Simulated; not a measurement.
# Geometry relaxation, with input and output: CH2FNSi

The run: geometry relaxation of CH2FNSi, SMILES FC1=N[SiH2]1. Method and program: HF/STO-3G, RHF.

The geometry comes from this level: PBE0-D4/def2-TZVP. Figures and captions count atoms from 1; the log counts them from 0 in places.

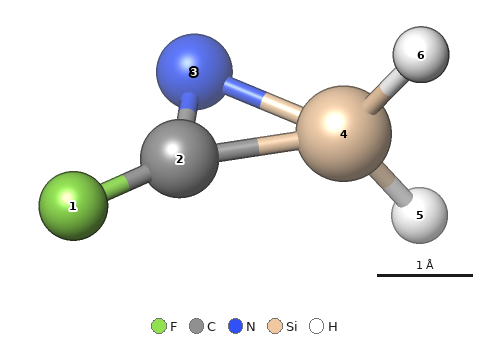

Figure 1. The structure as given in the input (ball-and-stick view, seen at a tilt; atoms are numbered from 1 in the order of the input). Bond lengths as drawn: C–F 1.31 Å, C–N 1.26 Å, C–Si 1.77 Å, H–Si 1.48 Å and N–Si 1.80 Å.

The input:
```yaml
crystal:
  periodic: [false, false, false]
  atoms:
    - {symbol: F, position_ang: [1.423100, -1.608300, 0.851500]}
    - {symbol: C, position_ang: [0.513000, -0.815400, 0.333600]}
    - {symbol: N, position_ang: [-0.624100, -1.110900, -0.124500]}
    - {symbol: Si, position_ang: [-0.284400, 0.654600, -0.233900]}
    - {symbol: H, position_ang: [0.001700, 1.243400, -1.557500]}
    - {symbol: H, position_ang: [-0.987300, 1.572700, 0.684600]}
basis:
  gaussian:
    orbitals: STO-3G
total_charge: 0
hamiltonian:
  xc: hf
relax:
  f_tol: 0.002
output: {orbitals: {seedname: orbitals}}
```

Run on 1 thread of Arm Neoverse V2, 112 GiB of memory available, shared host.

Launched with:
```bash
dft run input.yaml --threads 1 --pin off --max-ram 3480MiB --events-out events.jsonl --progress --plain --runs-dir runs
```

The program's output:
```
The last accepted step is kept in runs//last_step.txt (removed where the run ends without a failure and the disk answers)
Functional definition: HF
  name "HF"
  exchange = exact_x
  correlation = 0
366 factors; integrals over basis functions are off by at most 7.9e-6 eV
mean field evaluation 1: about -12944.5003 eV, gradient 3.4e1 eV
mean field evaluation 2: about -12944.5773 eV, gradient 3.4e1 eV
mean field evaluation 4: about -12948.5030 eV, gradient 2.5e0 eV
mean field evaluation 8: about -12948.5555 eV, gradient 1.2e-4 eV
mean field -12948.55276394 eV, -475.8505372304 hartree, gradient 3.9e-5 eV, S^2 0.000000; 0 other end points of the search recorded, 0 dependent functions left out
the calculation of the forces begins
reference -12948.55276394 eV, -475.8505372304 hartree; 19, 19 occupied and 7, 7 virtual orbitals, 366 factors
relax step   1: F+E_penalty+E_count = -12948.55276394 eV  Δ(F+E_penalty+E_count) = +0.000e0 eV  max|allowed force component| = 2.490e0 eV/Å  Δτ_max = 0.0000 Å  (33 SCF iters, accepted)
these checks for a lower state are left out or cut short: starts, cluster_reference, orbital_swaps, neighbouring_geometries, increment
366 factors; integrals over basis functions are off by at most 9.1e-6 eV
mean field evaluation 16: about -12948.7252 eV, gradient 4.4e-4 eV
mean field -12948.72522934 eV, -475.8568752170 hartree, gradient 1.5e-5 eV, S^2 0.000000; 0 other end points of the search recorded, 0 dependent functions left out
the calculation of the forces begins
reference -12948.72522934 eV, -475.8568752170 hartree; 19, 19 occupied and 7, 7 virtual orbitals, 366 factors
relax step   2: F+E_penalty+E_count = -12948.72522934 eV  Δ(F+E_penalty+E_count) = -1.725e-1 eV  max|allowed force component| = 4.186e-1 eV/Å  Δτ_max = 0.0606 Å  (28 SCF iters, accepted)
these checks for a lower state are left out or cut short: starts, cluster_reference, orbital_swaps, neighbouring_geometries, increment
366 factors; integrals over basis functions are off by at most 9.0e-6 eV
mean field -12948.72859472 eV, -475.8569988924 hartree, gradient 1.4e-5 eV, S^2 0.000000; 0 other end points of the search recorded, 0 dependent functions left out
the calculation of the forces begins
reference -12948.72859472 eV, -475.8569988924 hartree; 19, 19 occupied and 7, 7 virtual orbitals, 366 factors
relax step   3: F+E_penalty+E_count = -12948.72859472 eV  Δ(F+E_penalty+E_count) = -3.365e-3 eV  max|allowed force component| = 1.347e-1 eV/Å  Δτ_max = 0.0078 Å  (30 SCF iters, accepted)
these checks for a lower state are left out or cut short: starts, cluster_reference, orbital_swaps, neighbouring_geometries, increment
366 factors; integrals over basis functions are off by at most 9.0e-6 eV
mean field evaluation 32: about -12948.7294 eV, gradient 1.4e-5 eV
mean field -12948.72937078 eV, -475.8570274120 hartree, gradient 1.4e-5 eV, S^2 0.000000; 0 other end points of the search recorded, 0 dependent functions left out
the calculation of the forces begins
reference -12948.72937078 eV, -475.8570274120 hartree; 19, 19 occupied and 7, 7 virtual orbitals, 366 factors
relax step   4: F+E_penalty+E_count = -12948.72937078 eV  Δ(F+E_penalty+E_count) = -7.761e-4 eV  max|allowed force component| = 1.024e-1 eV/Å  Δτ_max = 0.0052 Å  (30 SCF iters, accepted)
these checks for a lower state are left out or cut short: starts, cluster_reference, orbital_swaps, neighbouring_geometries, increment
366 factors; integrals over basis functions are off by at most 8.9e-6 eV
mean field -12948.72975043 eV, -475.8570413642 hartree, gradient 1.4e-5 eV, S^2 0.000000; 0 other end points of the search recorded, 0 dependent functions left out
the calculation of the forces begins
reference -12948.72975043 eV, -475.8570413642 hartree; 19, 19 occupied and 7, 7 virtual orbitals, 366 factors
relax step   5: F+E_penalty+E_count = -12948.72975043 eV  Δ(F+E_penalty+E_count) = -3.797e-4 eV  max|allowed force component| = 1.571e-2 eV/Å  Δτ_max = 0.0043 Å  (30 SCF iters, accepted)
these checks for a lower state are left out or cut short: starts, cluster_reference, orbital_swaps, neighbouring_geometries, increment
366 factors; integrals over basis functions are off by at most 8.9e-6 eV
mean field -12948.72975325 eV, -475.8570414678 hartree, gradient 1.4e-5 eV, S^2 0.000000; 0 other end points of the search recorded, 0 dependent functions left out
the calculation of the forces begins
reference -12948.72975325 eV, -475.8570414678 hartree; 19, 19 occupied and 7, 7 virtual orbitals, 366 factors
relax step   6: F+E_penalty+E_count = -12948.72975325 eV  Δ(F+E_penalty+E_count) = -2.821e-6 eV  max|allowed force component| = 2.887e-3 eV/Å  Δτ_max = 0.0003 Å  (30 SCF iters, accepted)
these checks for a lower state are left out or cut short: starts, cluster_reference, orbital_swaps, neighbouring_geometries, increment
366 factors; integrals over basis functions are off by at most 8.9e-6 eV
mean field -12948.72975355 eV, -475.8570414787 hartree, gradient 1.4e-5 eV, S^2 0.000000; 0 other end points of the search recorded, 0 dependent functions left out
the calculation of the forces begins
reference -12948.72975355 eV, -475.8570414787 hartree; 19, 19 occupied and 7, 7 virtual orbitals, 366 factors
relax step   7: F+E_penalty+E_count = -12948.72975355 eV  Δ(F+E_penalty+E_count) = -2.961e-7 eV  max|allowed force component| = 1.606e-4 eV/Å  Δτ_max = 0.0001 Å  (30 SCF iters, accepted)
366 factors; integrals over basis functions are off by at most 8.9e-6 eV
mean field evaluation 64: about -12948.6750 eV, gradient 2.6e0 eV
```

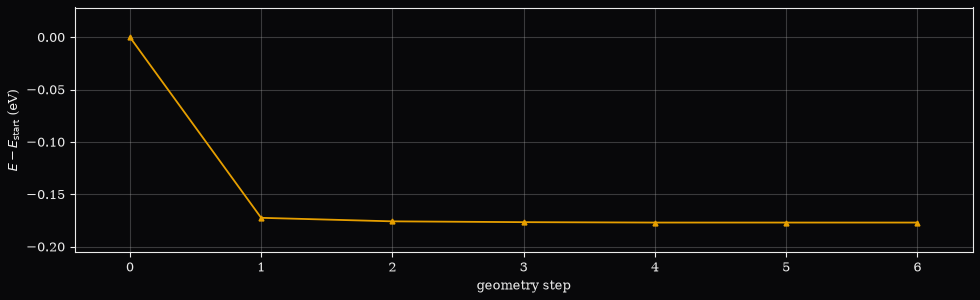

Figure 2. Progress of the relaxation, step by step (the first geometry is step 0 here and step 1 in the log).

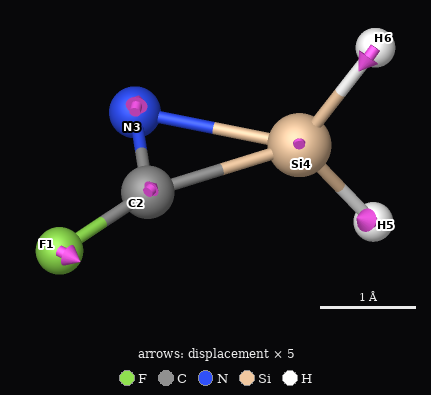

Figure 3. The starting structure with the displacements as pink arrows, magnified 5 times (ball-and-stick view, seen at a tilt). The two geometries are laid on each other by the best rigid fit. The largest moves after the best rigid fit, 0.062 Å, are those of H5 and H6. By element the largest moves are H 0.062 Å, F 0.057 Å, N 0.054 Å, C 0.033 Å, Si 0.017 Å. Among the contacts that change: Si4–H5 1.477 → 1.420 Å, F1–C2 1.313 → 1.341 Å, C2–N3 1.261 → 1.288 Å, C2–Si4 1.766 → 1.744 Å. Among the angles that change: F1–C2–Si4 160.4° → 157.7°, F1–C2–N3 128.8° → 131.1°. The energy falls by 0.177 eV in 6 geometry steps. Largest force component: 2.5 eV/Å at the start, 0.00016 eV/Å at the end. (Atoms are counted from 1 in the order of the input.)

```
mean field -12948.72975355 eV, -475.8570414787 hartree, gradient 1.4e-5 eV, S^2 0.000000; 1 other end points of the search recorded, 0 dependent functions left out
the calculation of the forces begins
reference -12948.72975355 eV, -475.8570414787 hartree; 19, 19 occupied and 7, 7 virtual orbitals, 366 factors
Total energy: -12948.72975355 eV, -475.8570414787 hartree
Atom 0 at     1.452002    -1.559970     0.857160 Å, force    -0.000083     0.000058    -0.000017 eV/Å
Atom 1 at     0.486668    -0.800235     0.319822 Å, force    -0.000080    -0.000108    -0.000161 eV/Å
Atom 2 at    -0.673506    -1.109416    -0.146533 Å, force     0.000158     0.000117     0.000144 eV/Å
Atom 3 at    -0.299841     0.651526    -0.240273 Å, force     0.000081    -0.000141     0.000057 eV/Å
Atom 4 at     0.016820     1.217807    -1.503003 Å, force     0.000012     0.000034    -0.000025 eV/Å
Atom 5 at    -0.940142     1.536388     0.666627 Å, force    -0.000088     0.000038     0.000000 eV/Å
Dipole moment:     0.103831     0.578557    -0.039151 e Å
```

Trajectory as extended XYZ (Å, eV, eV/Å), 7 frames, from step=1 to step=7:
```
6
Properties=species:S:1:pos:R:3:forces:R:3 step=1 energy=-12948.55276
F     1.4231   -1.6083    0.8515    1.5351  -0.8397   0.8003
C     0.5130   -0.8154    0.3336    0.4703   2.0145  -0.0879
N    -0.6241   -1.1109   -0.1245   -2.4900  -0.4225  -1.0363
Si   -0.2844    0.6546   -0.2339   -0.0928   0.9244  -0.1759
H     0.0017    1.2434   -1.5575   -0.2042  -0.6739   1.3666
H    -0.9873    1.5727    0.6846    0.7815  -1.0028  -0.8668
6
Properties=species:S:1:pos:R:3:forces:R:3 step=2 energy=-12948.72523
F     1.4431   -1.5725    0.8551    0.2821  -0.0366   0.1297
C     0.4968   -0.7924    0.3231   -0.4186   0.1218  -0.2025
N    -0.6637   -1.1047   -0.1429   -0.0227   0.0123  -0.0117
Si   -0.3047    0.6563   -0.2431    0.1771  -0.2499   0.1144
H     0.0144    1.2152   -1.5055    0.0108   0.0696  -0.0595
H    -0.9439    1.5342    0.6671   -0.0287   0.0827   0.0296
6
Properties=species:S:1:pos:R:3:forces:R:3 step=3 energy=-12948.72860
F     1.4486   -1.5672    0.8567    0.0554   0.0644   0.0150
C     0.4917   -0.7951    0.3213   -0.1347  -0.0807  -0.0475
N    -0.6686   -1.1093   -0.1444    0.0121   0.0207   0.0023
Si   -0.3056    0.6516   -0.2428    0.0850  -0.0272   0.0414
H     0.0164    1.2187   -1.5033   -0.0053   0.0102  -0.0141
H    -0.9406    1.5373    0.6663   -0.0127   0.0127   0.0028
6
Properties=species:S:1:pos:R:3:forces:R:3 step=4 energy=-12948.72937
F     1.4502   -1.5641    0.8570   -0.0012   0.0607  -0.0095
C     0.4886   -0.7975    0.3202    0.0404  -0.0471   0.0248
N    -0.6706   -1.1088   -0.1453   -0.0617   0.0381  -0.0328
Si   -0.3010    0.6536   -0.2411    0.0304  -0.1024   0.0284
H     0.0162    1.2171   -1.5038    0.0037   0.0228  -0.0230
H    -0.9413    1.5358    0.6668   -0.0117   0.0279   0.0121
6
Properties=species:S:1:pos:R:3:forces:R:3 step=5 energy=-12948.72975
F     1.4521   -1.5602    0.8572   -0.0100   0.0094  -0.0058
C     0.4867   -0.8001    0.3198    0.0088  -0.0157   0.0061
N    -0.6735   -1.1093   -0.1465    0.0035  -0.0002   0.0016
Si   -0.2997    0.6516   -0.2402   -0.0038   0.0077  -0.0028
H     0.0167    1.2178   -1.5031   -0.0001  -0.0003   0.0025
H    -0.9403    1.5364    0.6667    0.0017  -0.0009  -0.0016
6
Properties=species:S:1:pos:R:3:forces:R:3 step=6 energy=-12948.72975
F     1.4520   -1.5599    0.8572   -0.0003  -0.0002  -0.0001
C     0.4866   -0.8003    0.3198    0.0029   0.0010   0.0012
N    -0.6735   -1.1095   -0.1465   -0.0026   0.0004  -0.0013
Si   -0.2999    0.6515   -0.2403    0.0009  -0.0006   0.0005
H     0.0169    1.2179   -1.5029   -0.0001  -0.0005  -0.0009
H    -0.9401    1.5364    0.6666   -0.0007  -0.0002   0.0007
6
Properties=species:S:1:pos:R:3:forces:R:3 step=7 energy=-12948.72975
F     1.4520   -1.5600    0.8572   -0.0001   0.0001   0.0000
C     0.4867   -0.8002    0.3198   -0.0001  -0.0001  -0.0002
N    -0.6735   -1.1094   -0.1465    0.0002   0.0001   0.0001
Si   -0.2998    0.6515   -0.2403    0.0001  -0.0001   0.0001
H     0.0168    1.2178   -1.5030    0.0000   0.0000   0.0000
H    -0.9401    1.5364    0.6666   -0.0001   0.0000   0.0000
```

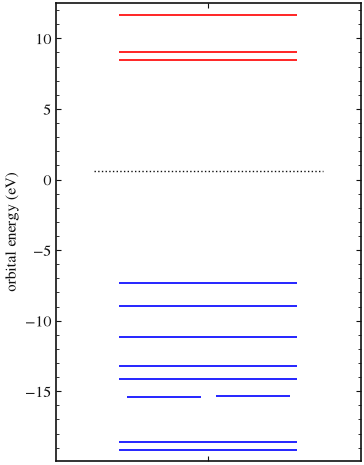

Figure 4. Orbital energies near the frontier; the dotted line parts filled from empty levels, and levels within 0.02 eV of each other stand side by side. Highest filled −7.32 eV, lowest empty 8.50 eV, 15.82 eV apart.

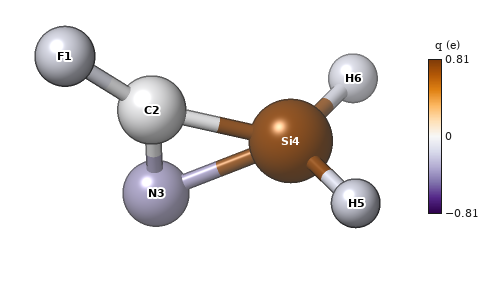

Figure 5. Mulliken charges, as the colour of each atom (ball-and-stick view, seen at a tilt; atoms are numbered from 1 in the order of the input; Mulliken charges depend strongly on the basis). By element: F −0.12, C −0.02, N −0.37, Si +0.77 and H −0.13 e.

Summary:

| quantity | value |
| --- | --- |
| outcome | converged |
| total energy | −475.857041 hartree |
| basis functions | 26 |
| largest force | 0.000 eV/Å |
| SCF solution under orbital rotations | stable |
| HOMO | −7.32 eV |
| LUMO | 8.50 eV |
| dipole moment | 2.83 D |
| wall time | 5.7 s |
| peak memory | 0.12 GiB |
